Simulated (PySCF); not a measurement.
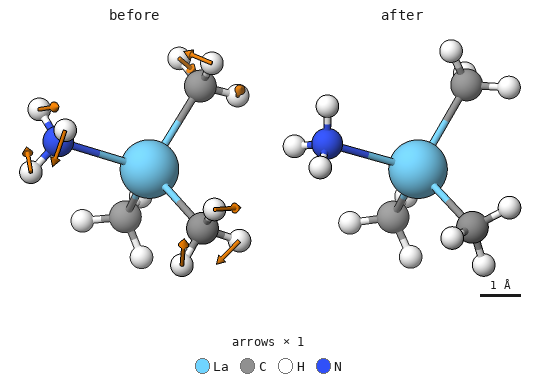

The structure of C3H12LaN before (left) and after (right) a relaxation, at one scale. The orange arrows give the displacements, at their true length.

The picture is a ball-and-stick view, seen at a tilt.

The start is a saddle point found before, displaced along its imaginary mode.

Method: RKS PBE0, La def2-SVP with ECP46, C def2-SVP, H def2-SVP, N def2-SVP; non-relativistic Hamiltonian with scalar-relativistic core potentials; density fitting in PySCF 2.14.0. 

Summarise the run.

The relaxation stopped without meeting its thresholds, so the last structure isn't shown to be converged. An H atom moves most after the best rigid fit: 1.02 Å. By element the largest moves are H 1.02 Å, N 0.06 Å, C 0.06 Å, La 0.02 Å. Among the contacts that change: H–N 1.052 → 1.022 Å, La–N 2.756 → 2.746 Å, C–La 2.534 → 2.526 Å. Among the angles between lasting bonds that change: La–C–H 114.0° → 111.3°, La–C–H 110.7° → 113.0°. Groups turn about La–N by about 60°, C–La by about 55°, C–La by about 45°. Over 59 geometry steps the energy falls by 1.97 kcal/mol. The largest force component goes from 0.88 to 0.052 eV/Å. The forces were under the threshold at step 2, but the run went on from there. The run took 5.5 min on 4 threads of Arm Neoverse V1 (shared host), peak memory 3.3 GiB.
